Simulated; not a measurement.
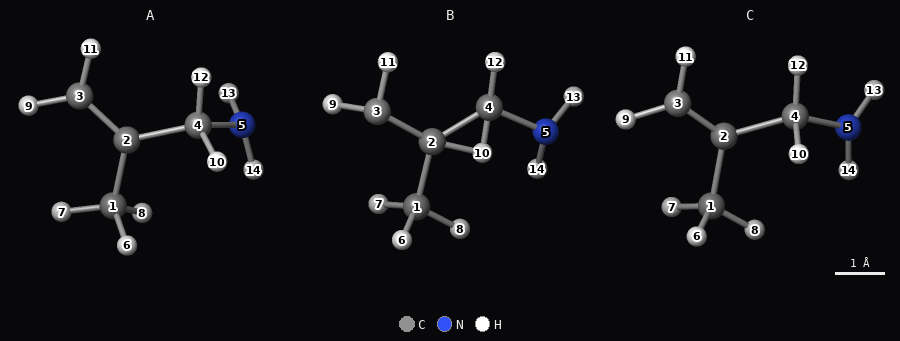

3 geometries from one relaxation of C$_{4}$H$_{9}$N, in shuffled order. Style: ball-and-stick. Shown at a tilt.

The run was meant to prepare an end point of a later path (hydrogen shift) calculation, from a guessed geometry; whether the relaxed structure still is that end point isn't judged here.

Computed with an electronic-structure code, UKS PBE-D4/6-31G. Settings: collinear spin; force threshold 0.02 eV/Å; at most 50 steps.

Put them in the order of the run, from the start to the converged end.

Answer. B, C, A. They are steps 0, 7, 19, at +9.632 eV, +0.805 eV relative to the last. Over 19 geometry steps the energy falls by 9.632 eV. Largest force component: 9.3 eV/Å at the start, 0.011 eV/Å at the end. H10 moves most after the best rigid fit: 1.46 Å. Largest moves by element: H 1.46 Å, C 0.61 Å, N 0.22 Å. Among the contacts that change: C2–H10 1.090 → 2.167 Å, C2–C4 1.374 → 1.528 Å, C4–H10 0.961 → 1.108 Å, C2–C3 1.476 → 1.350 Å. Bonds break: C2–H10 (1.09 → 2.17 Å). Among the angles between lasting bonds that change: H10–C4–H12 165.9° → 106.6°, C2–C4–H10 52.1° → 109.6°, N5–C4–H10 72.5° → 107.1°. Among other motions, groups turn about C1–C2 by about 60°.

Run time: the PBE-D4/6-31G relaxation behind this (14 atoms in its input) took 2.9 min of wall time on one thread of Arm Neoverse N1, with a peak memory of 0.17 GiB. Launch command: `dft run input.yaml --threads 1 --pin off --max-ram 2048MiB --backend cpu --events-out ev --progress --plain --runs-dir out`. The host was shared with other jobs. The program was a development build.
